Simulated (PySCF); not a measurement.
# Run report: C3H9O2PSi, excited-state calculation

C3H9O2PSi, SMILES P[SiH]1OCCCO1, computed with TDDFT PBE0/def2-SVPD, vertical, gas phase, core orbitals frozen in the response (PySCF 2.14.0).

The geometry comes from this level: GFN2-xTB.

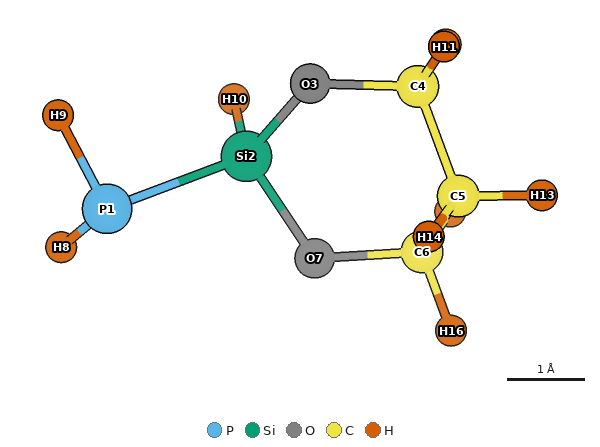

**Figure 1.** The input geometry (ball-and-stick view, seen at a tilt; atoms are numbered from 1 in the order of the input). Bond lengths as drawn: C–C 1.52 Å, C–H 1.09 to 1.10 Å, C–O 1.40 Å, H–P 1.38 Å, H–Si 1.47 Å, O–Si 1.63 Å and P–Si 2.22 Å.

Summary

| quantity | value |
| --- | --- |
| outcome | converged |
| total energy | −900.167830 hartree |
| HOMO | −7.38 eV |
| LUMO | 0.32 eV |
| dipole moment | 2.00 D |
| mean polarisability | 90.62 a.u. |
| lowest singlet excitation | 6.52 eV |
| hardware | 1 CPU thread, shared host |
| wall time | 42 s |
| peak memory | 0.91 GiB |

Input
```
{"job": {"kind": "uv", "xc": "PBE0", "basis": "def2-SVPD", "nstates": 6, "ntriplets": 2}, "charge": 0, "multiplicity": 1}
P      3.001529     0.678367    -0.225919
Si     1.168534    -0.551414    -0.037160
O      0.395592    -0.043131     1.304988
C     -1.006618    -0.016004     1.313292
C     -1.567635     0.617885     0.046853
C     -1.153442    -0.178487    -1.184124
O      0.240285    -0.218973    -1.335151
H      3.549753    -0.121350    -1.208475
H      3.663688     0.012557     0.785595
H      1.307352    -2.014276     0.050326
H     -1.305592     0.557267     2.196039
H     -1.386457    -1.040416     1.414449
H     -2.654575     0.662992     0.108720
H     -1.166467     1.629060    -0.040521
H     -1.537924    -1.203403    -1.107761
H     -1.555622     0.279764    -2.092560
```

The first line tells a small driver script what to run in PySCF; the rest is the geometry in Å.

Launched with:
```bash
OMP_NUM_THREADS=1 python <driver script> task.json out
```

Output
```
coarse grid: 14264 points
cycle   1  E = -899.9131896276  dE =  9.925e-01  |g| = 8.301e-01  |ddm| = 5.785e+00
cycle   2  E = -899.7200060836  dE =  1.932e-01  |g| = 1.303e+00  |ddm| = 2.584e+00
cycle   3  E = -900.0439129106  dE = -3.239e-01  |g| = 8.020e-02  |ddm| = 1.545e+00
cycle   4  E = -900.0450758034  dE = -1.163e-03  |g| = 3.443e-02  |ddm| = 1.778e-01
cycle   5  E = -900.0453728726  dE = -2.971e-04  |g| = 6.589e-03  |ddm| = 7.182e-02
cycle   6  E = -900.0453833853  dE = -1.051e-05  |g| = 9.600e-04  |ddm| = 1.458e-02
cycle   7  E = -900.0453836079  dE = -2.225e-07  |g| = 2.999e-04  |ddm| = 2.672e-03
final grid: 128240 points
cycle   8  E = -900.1678109760  dE = -2.941e-05  |g| = 9.832e-03  |ddm| = 1.172e-01
cycle   9  E = -900.1677916622  dE =  1.931e-05  |g| = 1.417e-02  |ddm| = 2.705e-02
cycle  10  E = -900.1678301603  dE = -3.850e-05  |g| = 1.007e-03  |ddm| = 1.635e-02
cycle  11  E = -900.1678303991  dE = -2.387e-07  |g| = 1.901e-04  |ddm| = 1.471e-03
cycle  12  E = -900.1678304072  dE = -8.112e-09  |g| = 3.724e-05  |ddm| = 4.022e-04
cycle  13  E = -900.1678304075  dE = -3.399e-10  |g| = 8.830e-06  |ddm| = 1.133e-04
```

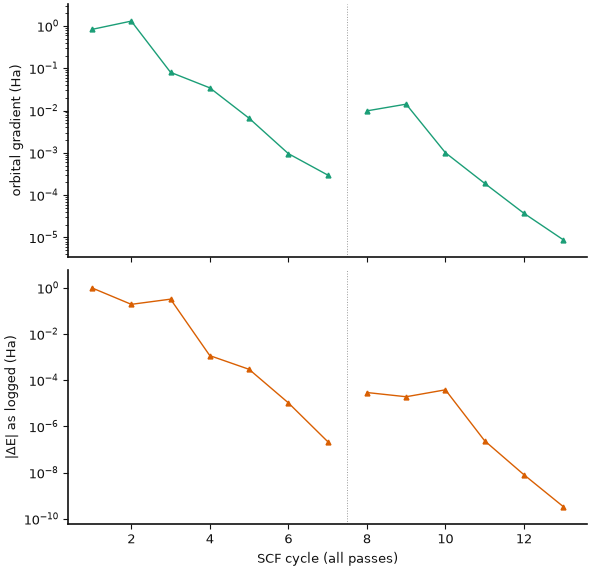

**Figure 2.** Convergence of the self-consistent field: orbital gradient and size of the energy change against the SCF cycle. The dotted line marks the change from a coarse to the final integration grid. The first 7 cycles use a coarse grid, the final grid takes over at cycle 8, and the field converges after 13 cycles in all.

```
converged SCF energy = -900.1678304075

Static polarisability (au): isotropic 90.620, principal 80.757 81.956 109.146

Singlet excitations
state   eV       nm        f      main configurations
  1   6.5196    190.2   0.00406   H->L+1 0.98
  2   6.7628    183.3   0.11693   H->L 0.88
  3   7.0828    175.0   0.17784   H->L+2 0.81, H-1->L 0.13
  4   7.3471    168.8   0.08791   H-1->L 0.78, H->L+2 0.10
  5   7.3648    168.3   0.00798   H->L+4 0.81, H-1->L+1 0.09
  6   7.4156    167.2   0.00016   H-1->L+1 0.76, H->L+4 0.14

Triplet excitations (Tamm-Dancoff, eV): 5.6578 5.9235
```

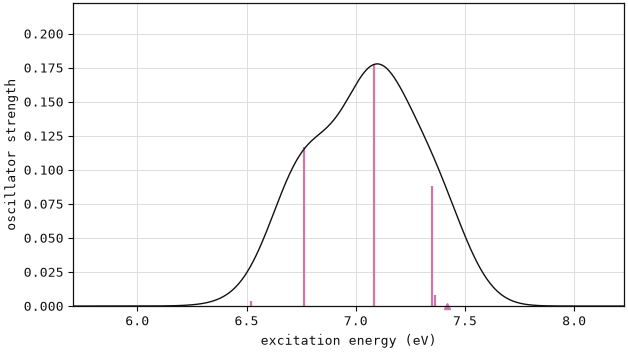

**Figure 3.** Computed excitations as sticks (degenerate states added up, dark ones marked on the axis), with a Gaussian envelope of 0.35 eV full width at half maximum, scaled to the tallest. Of the 6 states the lowest lies at 6.52 eV (f = 0.004); the strongest line is at 7.08 eV, or 175 nm (f = 0.178).

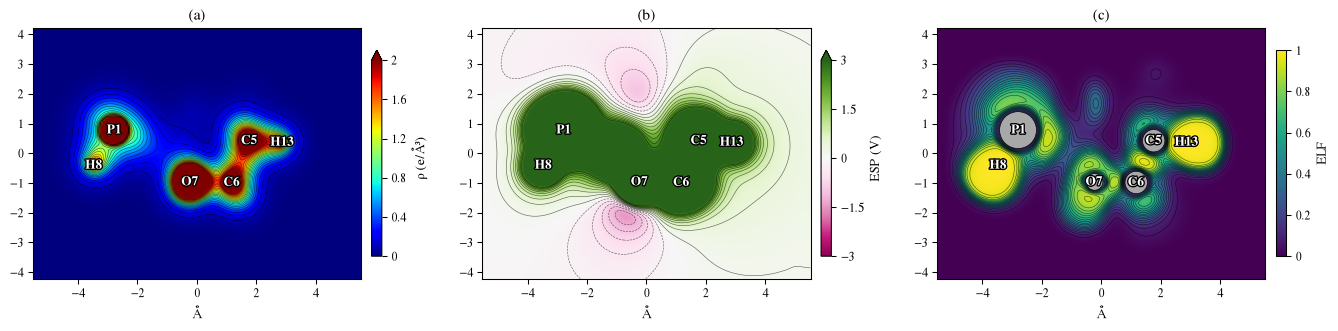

**Figure 4.** (a) electron density; (b) electrostatic potential; (c) electron localisation function on the plane of atoms C5, C6 and O7. Grey discs, where drawn, cover atomic cores. The section cuts through P, C, O and H sites. P–H (1.38 Å): ρ at the midpoint is about 1.1 e/Å³; the ELF climbs to about 1 towards the hydrogen.

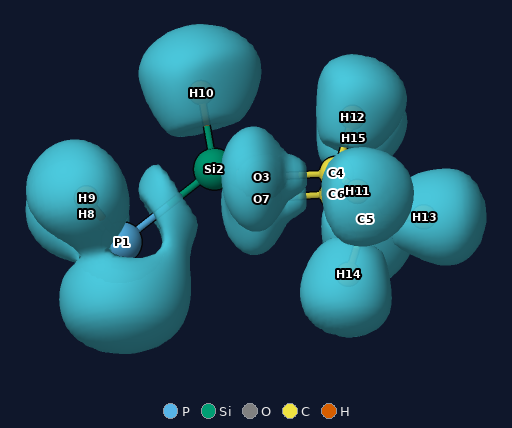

**Figure 5.** Isosurface of the electron localisation function at 0.75 (cyan), seen from the side. Only the valence region is drawn (cores and ρ < 0.01 e/Å³ removed). Profiles from the grid: C–O (1.40 Å): the ELF peaks at about 0.90 between the atoms (a polar covalent bond). C–C (1.52 Å): the ELF peaks at about 0.95 between the atoms (a covalent bond).

Hardware: one thread of Arm Neoverse V2. The machine was shared with other jobs.
